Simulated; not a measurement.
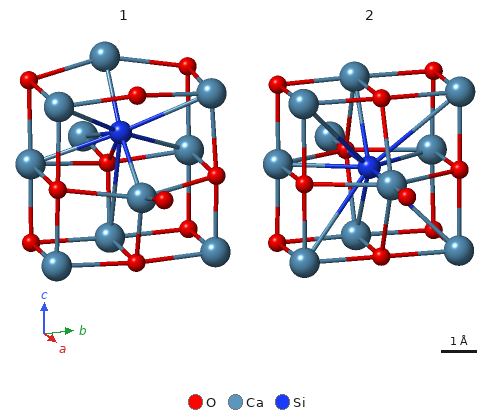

Two geometries of a defect cell of composition O$_{32}$Ca$_{32}$Si, drawn at one scale. One is the start of a relaxation, the other its converged end. The picture is a ball-and-stick view of the atoms within 4.2 Å of the atom that moves most (axes of the cell of the calculation (origin shifted)), seen slightly off an axis.

Computed with DFT, PBEsol, PAW, plane waves. Set-up: plane-wave cutoff 420 eV; k-point mesh 1 × 1 × 1; mesh shifted by (0.25, 0.25, 0.25); collinear spin; atoms relaxed in a fixed cell; force threshold 0.03 eV/Å; at most 80 steps.

> Which of the two is the end point?

Structure 1 is the relaxed one. The Si atom moves most: 1.02 Å roughly along [−1 0 3]. Largest moves by element: Si 1.02 Å, O 0.71 Å, Ca 0.66 Å. The cell doesn't change. Among the contacts that change: Ca–Si 3.535 → 4.440 Å, Ca–Si 2.661 → 3.566 Å, Ca–Si 3.572 → 4.451 Å, Ca–O 1.510 → 2.197 Å. New bonds form, among them: O–Si (2.12 → 1.75 Å). Bond angles that change, for instance: O–Ca–Si 178.4° → 129.2°, Ca–Si–Ca 117.9° → 166.3°, O–Ca–Si 69.7° → 115.0°. The energy falls by 12.454 eV per cell of the calculation in 11 geometry steps. Largest force component: 23 eV/Å at the start, 0.01 eV/Å at the end.

Time and hardware: the PBEsol relaxation behind this (65 atoms in its input) took 11 s on one NVIDIA GB200 GPU, with 8 threads of Arm Neoverse V2. Launch command: `dft run in.yaml --threads 8 --pin off --max-ram 118750MiB --runs-dir r --events-out ev --progress --plain --backend cuda --devices 0, --max-vram 170GiB`. The host was shared, so the time is rough. The program was a development build.
